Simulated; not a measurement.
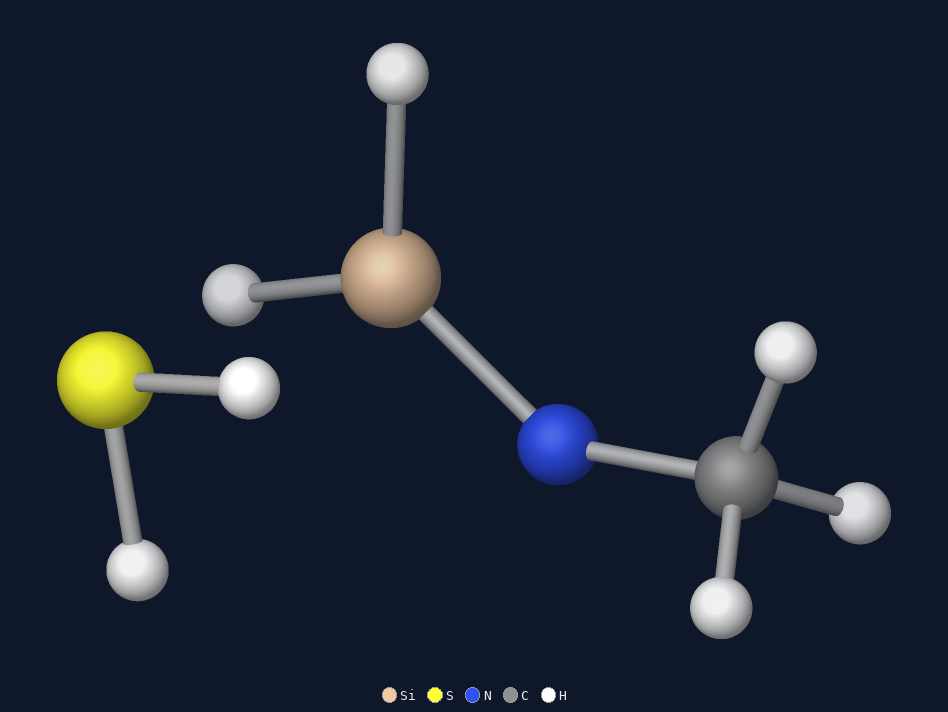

Rendered structure (ball-and-stick style). Every bond is drawn as one stick, whatever its order.

The geometry was computed by an optimisation with PBE0-D4/def2-TZVP.

> Which formula does it have?

CH₇NSSi, 11 atoms: 1 carbon, 7 hydrogen, 1 nitrogen, 1 sulfur and 1 silicon. Judged by distances it falls into 2 fragments: CH5NSi, H2S.

> What is the point group of this geometry?

C1.

> Count the bonded pairs by element.

3 C–H, 2 S–H, 2 Si–H, 1 C–N, 1 N–Si. Sticks follow a distance rule.

Timing: the PBE0-D4/def2-TZVP run behind this (11 atoms in its input) took 42 s of wall time on 4 threads of Arm Neoverse V2. The host was shared, so the time is rough. The program was a development build.
